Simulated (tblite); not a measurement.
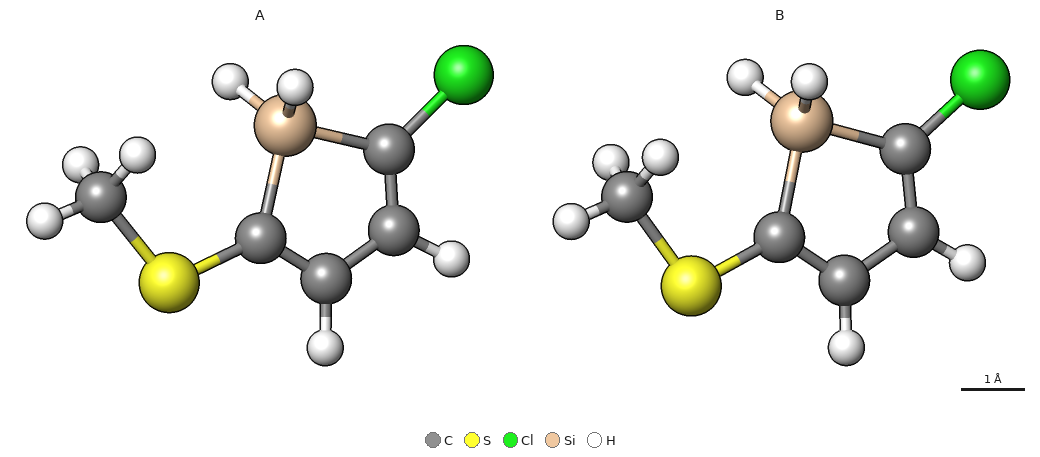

Two geometries of C5H7ClSSi, drawn at one scale. One is the start of a relaxation, the other its converged end. A ball-and-stick model, seen at a tilt.

All numbers below come from GFN2-xTB geometry optimisation, gas phase in tblite 0.8.0. 

**Which of the two is the end point?**

Structure B is the relaxed one. After 46 geometry steps the energy has fallen by 36.7 kJ/mol. An H atom moves most after the best rigid fit: 0.17 Å. By element the largest moves are H 0.17 Å, C 0.12 Å, Cl 0.09 Å, Si 0.09 Å, S 0.07 Å. Near-neighbour distances that change, for instance: C–Cl 1.767 → 1.720 Å, C–Si 1.858 → 1.901 Å, C–H 1.128 → 1.086 Å, C–C 1.303 → 1.344 Å. Bond angles that change, for instance: C–S–C 107.7° → 101.3°, C–C–H 118.7° → 124.3°, C–C–Cl 128.1° → 123.2°.

Time and hardware: the GFN2-xTB geometry optimisation behind this (15 atoms in its input) took 0.34 s (wall time) on one thread of Arm Neoverse V2, with a peak memory of 0.18 GiB. The host was shared with other jobs, which can slow a run.
